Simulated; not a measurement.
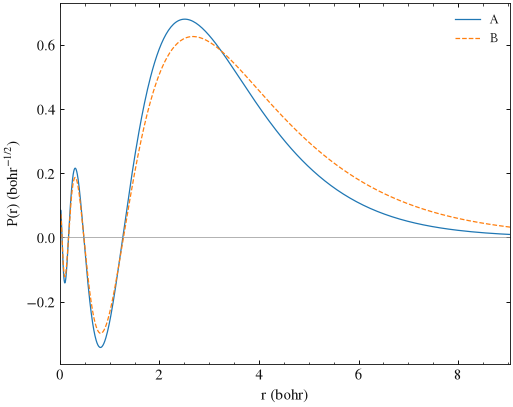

Two charge states of technetium were computed: Tc in [Kr] 4d5 5s2 (high spin); Tc⁺ in [Kr] 4d4 5s2 (high spin). Computed with the in-house radial solver: scalar-relativistic Kohn-Sham, BLYP, spin-polarised, spherical densities, finite nucleus.

The plot shows P(r) = r R(r) of the 5s up orbital in both runs (large components where relativistic).

Assign A and B.

Answer. A is Tc⁺ in [Kr] 4d4 5s2 (high spin) (⟨r⟩ = 2.88 bohr, eigenvalue −12.9 eV); B is Tc in [Kr] 4d5 5s2 (high spin) (⟨r⟩ = 3.23 bohr, eigenvalue −5.30 eV). Fewer electrons screen less, so the orbital shrinks.

Timing: of two timed runs behind this, the shorter took 0.28 s of wall time and the longer 0.29 s, on one thread (processor not recorded).
